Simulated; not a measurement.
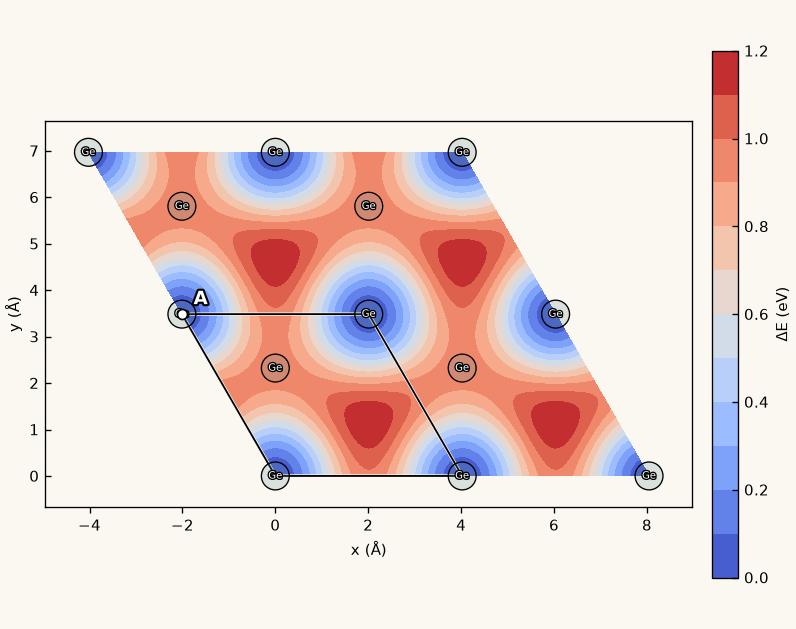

F on a two-dimensional sheet of Ge of the honeycomb type (8 atoms of substrate and one adsorbate in a 2 × 2 cell). 
- F is moved over the surface cell at a fixed height above a rigid substrate; the origin of the map has the adsorbate above Ge1; the height is held at 2.20 Å.
- Places are given modulo a cell vector. The map is drawn in real space over the plane of the surface.
- Grid: 9 × 9 points; 19 points were computed and 62 follow by symmetry.
- Places are given in fractions of the 1 × 1 surface cell.
- Energies are in eV, from the lowest grid point.
- At a fixed height the lowest place need not be the adsorption site.
- Level of theory: DFT PBE+D3(BJ), scalar-relativistic, plane waves, PAW. Settings: cutoff 420 eV, k-mesh 6×6×1, gaussian smearing 0.1 eV, spin-polarised.

The picture shows filled contours, labelled circles for the atoms of the top layer, the outline of one cell of the 2 × 2 shown, the point A. Between grid points the surface is interpolated.

### Find the lowest pass out of the well at A.

The easiest path leads from the well at the top site over a surface Ge atom, (0/9, 0/9) of the cell vectors to its copy one period on. Its highest point lies about 0.93 eV above the bottom of the first well on the interpolated surface, at about (0.42, 0.83) of the cell vectors. This is the barrier on the constrained surface; relaxing the other coordinates would change it.

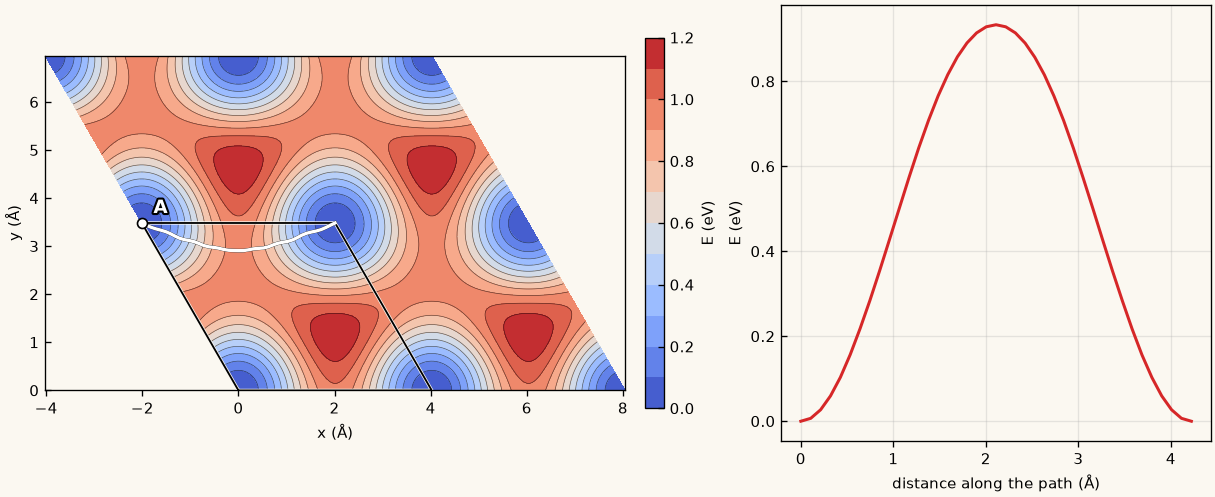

In the figure: filled contours, a line along the lowest path, the outline of one cell of the 2 × 2 shown, the energy along the path at the right. Between grid points the surface is interpolated.

PAW datasets: the set soft_1.

Timing: a run of the calculation behind this (9 atoms in its input) took 21 min of wall time on 2 threads of AMD EPYC 9R45 (Zen 5). Launch command: `dft run input.yaml --threads 2 --pin off --max-ram 6144MiB --backend cpu --events-out ev --progress --plain --runs-dir out`. The host was shared, so the time is rough. The program was a development build.
